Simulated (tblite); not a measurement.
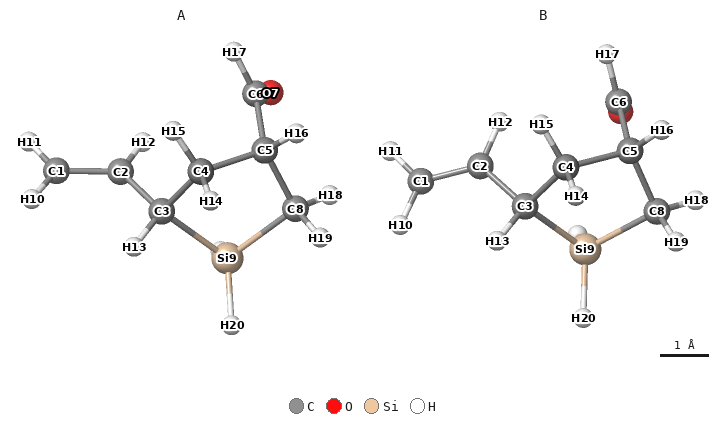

Two geometries of C7H12OSi, drawn at one scale. One is the start of a relaxation, the other its converged end. Style: ball-and-stick. Shown face on.

The calculation used GFN2-xTB geometry optimisation, gas phase (tblite 0.8.0). 

### Which one is relaxed?

Structure B is the relaxed one. Over 139 geometry steps the energy falls by 5.71 kcal/mol. The largest move after the best rigid fit is that of an H atom, 0.78 Å. Largest moves by element: H 0.78 Å, O 0.49 Å, C 0.27 Å, Si 0.21 Å. Among the contacts that change: C–Si 1.973 → 1.930 Å, C–C 1.354 → 1.321 Å, C–C 1.526 → 1.499 Å, C–O 1.226 → 1.200 Å. Among the angles between lasting bonds that change: C–C–H 111.8° → 107.9°, C–C–H 109.0° → 112.7°, Si–C–H 106.6° → 110.2°. Among other motions, torsion angles change about C–C by about 30°.

The GFN2-xTB geometry optimisation behind this (21 atoms in its input) took 1.8 s (wall time) on one thread of Arm Neoverse N1, with a peak memory of 0.18 GiB. The host was shared with other jobs, which can slow a run.
